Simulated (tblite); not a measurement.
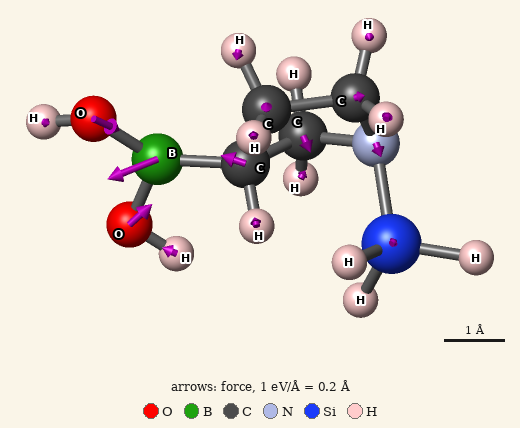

Starting geometry of C₄H₁₂BNO₂Si with the computed forces as purple arrows. The picture is a ball-and-stick view, seen at a tilt.

Level of theory: GFN2-xTB geometry optimisation, gas phase in tblite. 

What follows when this structure is relaxed?

Answer. It isn't relaxed: the largest force vector, on the B atom, is 4.69 eV/Å. The final displacements have little in common with the starting forces (cosine between the two patterns 0.19). The atom that moves furthest after the best rigid fit is an H atom (1.49 Å). By element the largest moves are H 1.49 Å, O 0.73 Å, C 0.62 Å, Si 0.58 Å, N 0.38 Å, B 0.31 Å. Among the contacts that change: C–Si 2.832 → 3.556 Å, B–O 1.491 → 1.346 Å, B–O 1.469 → 1.363 Å, N–Si 1.797 → 1.716 Å. Bond angles that change, for instance: C–N–Si 107.8° → 122.7°, Si–N–C 110.9° → 121.7°, B–O–H 107.6° → 116.8°. Among other motions, torsion angles change about N–Si by about 35°, C–C by about 25°. After 125 geometry steps the energy has fallen by 37.8 kcal/mol.

Timing: the GFN2-xTB geometry optimisation behind this (21 atoms in its input) took 1.8 s of wall time on one thread of Arm Neoverse N1, with a peak memory of 0.18 GiB. The host was shared, so the time is rough.
